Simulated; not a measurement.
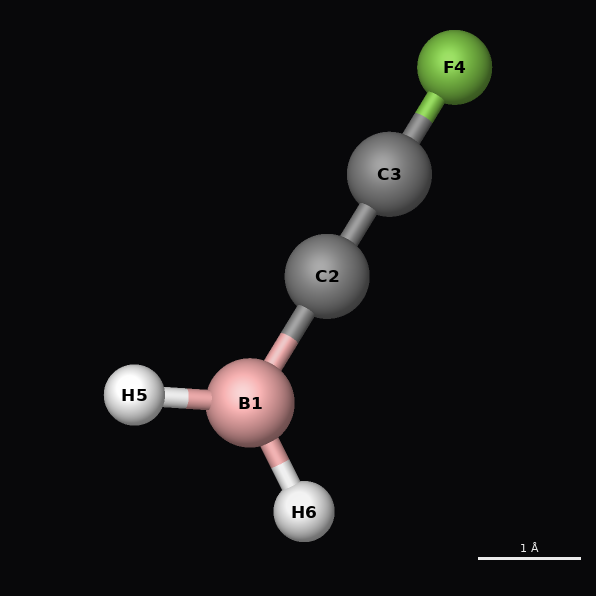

The view is orthographic, and the bar gives the scale. Computed geometry: PBE0-D4/def2-TZVP optimisation. No frequency run is at hand to confirm it as a minimum.

Give an XYZ file in the frame of the picture: x to the right, y up, z towards the viewer, origin at the mean of the atomic positions.

```xyz
6
C2H2BF
B   -0.59  -0.96   0.27
C    0.17   0.28  -0.08
C    0.78   1.28  -0.36
F    1.42   2.33  -0.66
H   -1.72  -0.89   0.64
H   -0.06  -2.03   0.19
```

Time and hardware: the PBE0-D4/def2-TZVP relaxation behind this (6 atoms in its input) took 12 s of wall time on 2 threads of Arm Neoverse V1. The host was shared, so the time is rough. The program was a development build.
